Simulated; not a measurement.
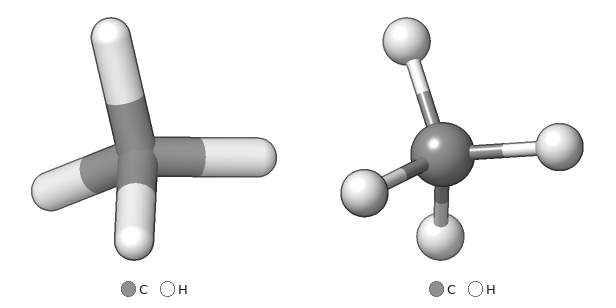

Both panels show the same species.

Description:

It has 5 atoms: 1 carbon and 4 hydrogen (CH₄). The point group is Td. Coordination: 1 C tetrahedral.

More results for the same structure follow; atom numbers are the same in all pictures, views and colours differ. The geometry was computed by an optimisation with PBE0-D4/def2-TZVP.

Geometry

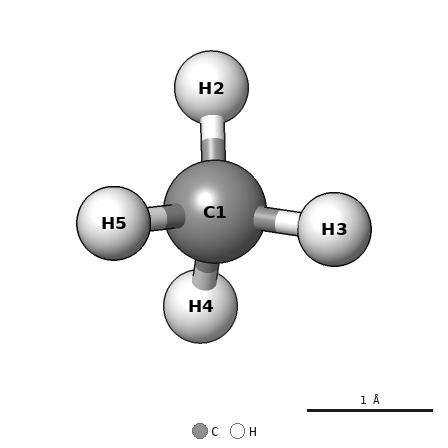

Numbered structure.

Estimate the angles H2–C1–H3.

```json
{"angle": "H2–C1–H3", "degrees": "109.5"}
```

Charges

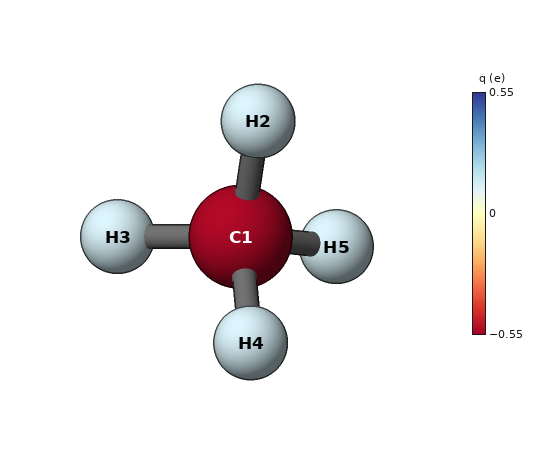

Atoms are coloured by their Mulliken charges. Level of theory: RKS PBE0-D4/def2-TZVP.

Give the Mulliken charges atom by atom.

```tsv
atom	value (e)
C1	−0.53
H2	0.13
H3	0.13
H4	0.13
H5	0.13
```

Vibrations

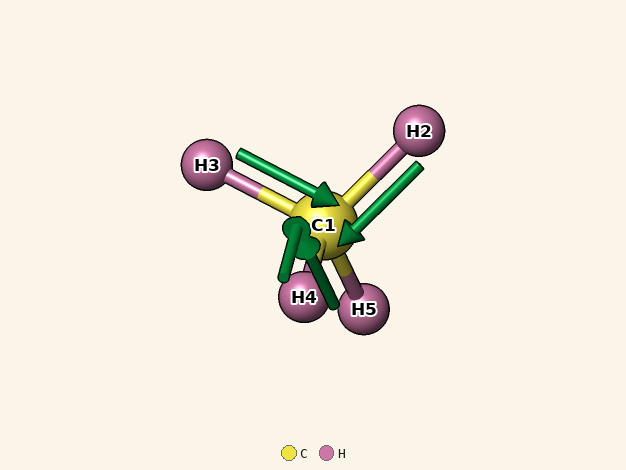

The arrows show one normal mode. Harmonic vibrations computed with RKS PBE0-D4/def2-TZVP at a stationary point of the same level.

**What kind of motion is it?**

Mostly in-phase stretching of 4 C–H bonds.

**At what wavenumber does it lie?**

3047 cm⁻¹; it is mode 6 of 9 counted from the lowest.

Electronic properties

Method: RHF-CCSD(T), frozen core/def2-TZVPP.

**What is the T1 diagnostic?**

0.007.

Mulliken values depend strongly on the basis set and can even reverse the polarity of a bond.

Wall time of the runs with 5 atoms in the input: CCSD(T)/def2-TZVPP, 0.5 s; PBE0-D4/def2-TZVP relaxation, 0.6 s; PBE0-D4/def2-TZVP vibrational analysis, 1.8 s. They ran on 4 threads of AMD EPYC 7R13. Launch command: `dft run in.yaml --threads 4 --pin off --events-out ev --progress --plain --max-ram 63488MiB --backend cpu`. This isn't a like-for-like benchmark. The hosts were shared with other jobs. The program was a development build.
